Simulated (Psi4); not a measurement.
**One shape, several levels: NH2 (SMILES [NH2])**

Aim: a comparison of 3 runs (ROCISD/def2-TZVPP) of NH2. 

The calculation is run with Psi4 1.11.

### 1 The molecule

The species is NH2 (3 atoms), meant as a doublet with charge 0. As SMILES, `[NH2]`. The shape is that of a GFN2-xTB optimisation.

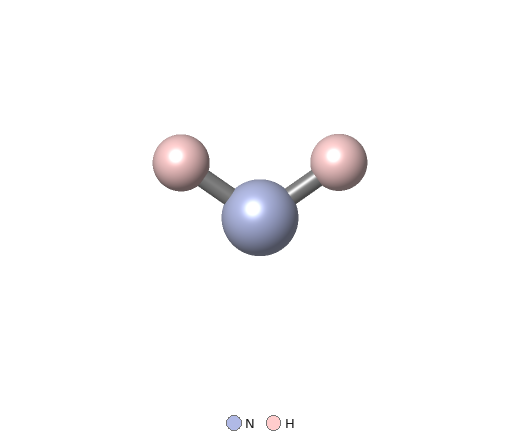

The structure, seen from a chosen angle (nitrogen light blue, hydrogen pink).

### 2 A single-point energy at ROCISD/def2-TZVPP (run 1)

File job.json:

```json
{
 "schema_name": "qcschema_input",
 "schema_version": 1,
 "molecule": {
  "schema_name": "qcschema_molecule",
  "schema_version": 2,
  "symbols": ["N", "H", "H"],
  "geometry": [0.58048607, -0.344327, 0.28618012, 0.29400359, 1.55006675, 0.33030523, -0.87448966, -1.20572086, -0.61646646],
  "molecular_charge": 0,
  "molecular_multiplicity": 2,
  "fix_symmetry": "c1"
 },
 "driver": "energy",
 "model": {
  "method": "cisd",
  "basis": "def2-TZVPP"
 },
 "keywords": {
  "reference": "rohf",
  "scf_type": "pk"
 }
}
```

Run with:

```bash
psi4 --qcschema job.json -n 1 --memory 1600MB
```

stdout:

```text
[...]
  Running in c1 symmetry.
[...]
  Nuclear repulsion =    7.623248643408305
[...]
  Multiplicity = 2
[...]
  Nalpha       = 5
  Nbeta        = 4
[...]
    Number of basis functions: 59
[...]
   @ROHF iter   1:   -55.55180229961736   -7.02756e-01   3.07997e-03 DIIS
[...]
   @ROHF iter  10:   -55.58349841439173   -1.00187e-12   1.62860e-09 DIIS
[...]
    Orbital Energies [Eh]
    ---------------------
    Doubly Occupied:
       1A    -15.573804     2A     -1.100652     3A     -0.650936
       4A     -0.473626
    Singly Occupied:
       5A     -0.169707
[...]
  @ROHF Final Energy:   -55.58349841439173
[...]
 Multipole Moments:
 ------------------------------------------------------------------------------------
     Multipole            Electronic (a.u.)      Nuclear  (a.u.)        Total (a.u.)
 ------------------------------------------------------------------------------------
 L = 1.  Multiply by 2.5417464519 to convert [e a0] to [Debye]
 Dipole X            :          0.1885100           -0.8411302           -0.6526202
 Dipole Y            :         -0.1007844            0.4500467            0.3492623
 Dipole Z            :          0.0000000            0.0000000            0.0000000
 Magnitude           :                                                    0.7402008
[...]
Warning: iopen=0,opentype!=closed. Making iopen=1
[...]
   ==> Energetics <==
    SCF energy =          -55.583498414391734
    Total CI energy =     -55.800310724532075
[...]
```

The result, in JSON:

```text
{
 "driver": "energy",
 "model": {
  "method": "cisd",
  "basis": "def2-TZVPP"
 },
 "success": true,
 "return_result": -55.800310724532075,
 "properties": {
  "calcinfo_nbasis": 59,
  "calcinfo_nmo": 59,
  "calcinfo_nalpha": 5,
  "calcinfo_nbeta": 4,
  "calcinfo_natom": 3,
  "nuclear_repulsion_energy": 7.623248643408305,
  "return_energy": -55.800310724532075,
  "scf_one_electron_energy": -90.31374587759228,
  "scf_two_electron_energy": 27.106998819792246,
  "scf_dipole_moment": [-0.6526201815652481, 0.3492623349241531, 7.844984215605502e-16],
  "scf_total_energy": -55.583498414391734,
  "scf_iterations": 10
 }
}
```

It took 94 s on 1 thread of Intel Xeon Platinum 8375C at 2.90GHz (Ice Lake), shared host; peak memory 0.34 GiB.

### 3 The energy at ROCISD/def2-TZVPP (sfX2C) (run 2)

File input.json:

```json
{
 "schema_name": "qcschema_input",
 "schema_version": 1,
 "molecule": {
  "schema_name": "qcschema_molecule",
  "schema_version": 2,
  "symbols": ["N", "H", "H"],
  "geometry": [0.58048607, -0.344327, 0.28618012, 0.29400359, 1.55006675, 0.33030523, -0.87448966, -1.20572086, -0.61646646],
  "molecular_charge": 0,
  "molecular_multiplicity": 2,
  "fix_symmetry": "c1"
 },
 "driver": "energy",
 "model": {
  "method": "cisd",
  "basis": "def2-TZVPP"
 },
 "keywords": {
  "reference": "rohf",
  "scf_type": "pk",
  "relativistic": "x2c"
 }
}
```

Run with:

```bash
psi4 --qcschema input.json -n 1 --memory 1600MB
```

stdout:

```text
[...]
  Running in c1 symmetry.
[...]
  Nuclear repulsion =    7.623248643408305
[...]
  Multiplicity = 2
[...]
  Nalpha       = 5
  Nbeta        = 4
[...]
    Number of basis functions: 59
[...]
    WARNING: The X2C and Dirac Hamiltonians have substatially different eigenvalues!
             This is probably caused by the recontraction of the basis set.
[...]
   @ROHF iter   1:   -55.57918241350321   -7.03346e-01   3.09620e-03 DIIS
[...]
   @ROHF iter  10:   -55.61114974198793   -9.23706e-13   1.63843e-09 DIIS
[...]
    Orbital Energies [Eh]
    ---------------------
    Doubly Occupied:
       1A    -15.580502     2A     -1.101497     3A     -0.650735
       4A     -0.473594
    Singly Occupied:
       5A     -0.169534
[...]
  @ROHF Final Energy:   -55.61114974198793
[...]
 Multipole Moments:
 ------------------------------------------------------------------------------------
     Multipole            Electronic (a.u.)      Nuclear  (a.u.)        Total (a.u.)
 ------------------------------------------------------------------------------------
 L = 1.  Multiply by 2.5417464519 to convert [e a0] to [Debye]
 Dipole X            :          0.1897646           -0.8411302           -0.6513656
 Dipole Y            :         -0.1014556            0.4500467            0.3485912
 Dipole Z            :          0.0000000            0.0000000            0.0000000
 Magnitude           :                                                    0.7387780
[...]
Warning: iopen=0,opentype!=closed. Making iopen=1
[...]
   ==> Energetics <==
    SCF energy =          -55.611149741987930
    Total CI energy =     -55.828114142565468
[...]
```

The result, in JSON:

```text
{
 "driver": "energy",
 "model": {
  "method": "cisd",
  "basis": "def2-TZVPP"
 },
 "success": true,
 "return_result": -55.82811414256547,
 "properties": {
  "calcinfo_nbasis": 59,
  "calcinfo_nmo": 59,
  "calcinfo_nalpha": 5,
  "calcinfo_nbeta": 4,
  "calcinfo_natom": 3,
  "nuclear_repulsion_energy": 7.623248643408305,
  "return_energy": -55.82811414256547,
  "scf_one_electron_energy": -90.35460590439229,
  "scf_two_electron_energy": 27.120207518996054,
  "scf_dipole_moment": [-0.65136560280171, 0.3485911608764579, 9.876237507659496e-15],
  "scf_total_energy": -55.61114974198793,
  "scf_iterations": 10
 }
}
```

It took 67 s on 1 thread of Intel Xeon Platinum 8375C at 2.90GHz (Ice Lake), shared host; peak memory 0.35 GiB.

### 4 The energy at ROCISD/def2-TZVPP (sfX2C, Cartesian functions) (run 3)

File run.py:

```python
import psi4

psi4.set_memory(1600000000)
psi4.set_num_threads(1)
psi4.core.set_output_file('output.dat', False)

geom = psi4.geometry("""
0 2
N      0.58048607    -0.34432700     0.28618012
H      0.29400359     1.55006675     0.33030523
H     -0.87448966    -1.20572086    -0.61646646
units bohr
symmetry c1
""")

psi4.set_options({
    'reference': 'rohf',
    'scf_type': 'pk',
    'puream': False,
    'relativistic': 'x2c',
})

result = psi4.energy('cisd/def2-TZVPP', molecule=geom)
print(f'cisd/def2-TZVPP energy: {result:.10f} Eh')
```

Run with:

```bash
python run.py
```

output.dat:

```text
[...]
  Running in c1 symmetry.
[...]
  Nuclear repulsion =    7.623248643408305
[...]
  Multiplicity = 2
[...]
  Nalpha       = 5
  Nbeta        = 4
[...]
    Number of basis functions: 66
[...]
    WARNING: The X2C and Dirac Hamiltonians have substatially different eigenvalues!
             This is probably caused by the recontraction of the basis set.
[...]
   @ROHF iter   1:   -55.57913104211481   -7.07301e-01   2.78660e-03 DIIS
[...]
   @ROHF iter   9:   -55.61128815843125   -3.21307e-11   9.28776e-09 DIIS
[...]
    Orbital Energies [Eh]
    ---------------------
    Doubly Occupied:
       1A    -15.581544     2A     -1.101584     3A     -0.650786
       4A     -0.473640
    Singly Occupied:
       5A     -0.169622
[...]
  @ROHF Final Energy:   -55.61128815843125
[...]
 Multipole Moments:
 ------------------------------------------------------------------------------------
     Multipole            Electronic (a.u.)      Nuclear  (a.u.)        Total (a.u.)
 ------------------------------------------------------------------------------------
 L = 1.  Multiply by 2.5417464519 to convert [e a0] to [Debye]
 Dipole X            :          0.1898569           -0.8411302           -0.6512733
 Dipole Y            :         -0.1015056            0.4500467            0.3485411
 Dipole Z            :          0.0000000            0.0000000            0.0000000
 Magnitude           :                                                    0.7386730
[...]
Warning: iopen=0,opentype!=closed. Making iopen=1
[...]
   ==> Energetics <==
    SCF energy =          -55.611288158431250
    Total CI energy =     -55.831205743211612
[...]
```

The script printed:

```text
cisd/def2-TZVPP energy: -55.8312057432 Eh
```

It took 4.2 min on 1 thread of Intel Xeon Platinum 8375C at 2.90GHz (Ice Lake), shared host; peak memory 0.44 GiB.

### 5 The series

```csv
run,level,Cartesian functions,energy (Eh),correlation energy (mEh),wall time
1,ROCISD/def2-TZVPP,no,-55.800311,-216.8,94 s
2,ROCISD/def2-TZVPP (sfX2C),no,-55.828114,-217.0,67 s
3,"ROCISD/def2-TZVPP (sfX2C, Cartesian functions)",yes,-55.831206,-219.9,4.2 min
```

### 6 What came out

| quantity | value |
| --- | --- |
| run 3: total energy | -55.83121 Eh |
| run 3: correlation energy | -219.9 mEh |

What this shows: Over the runs the total energy spans 0.841 eV. All runs together took 6.9 min, the longest 4.2 min.
